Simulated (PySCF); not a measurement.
Single-point calculation of H3O (charge +1)

H3O, charge +1, SMILES [OH3+], computed with HF/STO-3G, RHF (PySCF 2.14.0).

A bond length was changed on purpose from its optimised value.

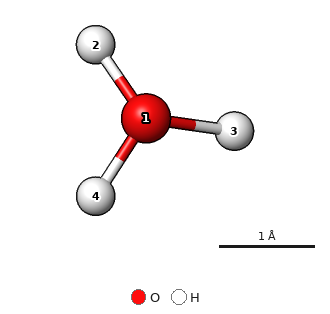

**Figure 1.** The input geometry (ball-and-stick view, seen at a tilt; atoms are numbered from 1 in the order of the input). Bond lengths as drawn: H–O 0.98 to 1.12 Å.

**Input file (input.py)**
```python
from pyscf import gto

system = gto.M(
    atom='O 0.270577 -0.009973 0.054407; H 0.307667 0.965167 0.122307; H -0.408890 -0.368290 -0.767380; H 0.096467 -0.446723 0.912187',
    basis='sto-3g',
    max_memory=1860,
    verbose=3,
    charge=1,
)

mf = system.RHF()
mf.conv_tol = 1e-10
mf.kernel()
if not mf.converged:
    mf = mf.newton().run(mf.mo_coeff, mf.mo_occ)

e_final = mf.e_tot
print(f'total energy: {e_final:.8f} hartree')
```

Machine: 1 thread of Intel Xeon @ 2.70GHz, 189 GiB of memory available, shared host.

Launch command:
```bash
OMP_NUM_THREADS=1 python input.py
```

**Output**
```
converged SCF energy = -75.3140696527607
total energy: -75.31406965 hartree
```

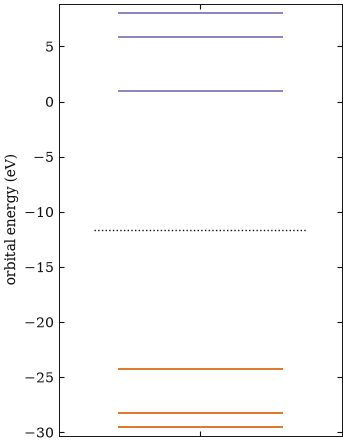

**Figure 2.** Orbital energies near the frontier; the dotted line parts filled from empty levels, and levels within 0.02 eV of each other stand side by side. Highest filled −24.24 eV, lowest empty 0.93 eV, 25.17 eV apart.

**Summary**

- outcome: converged
- total energy: −75.314070 hartree
- basis functions: 8
- HOMO: −24.24 eV
- LUMO: 0.93 eV
- wall time: 1.2 s
- peak memory: 0.12 GiB

Further notes kept with the run: dipole of an ion depends on the origin.
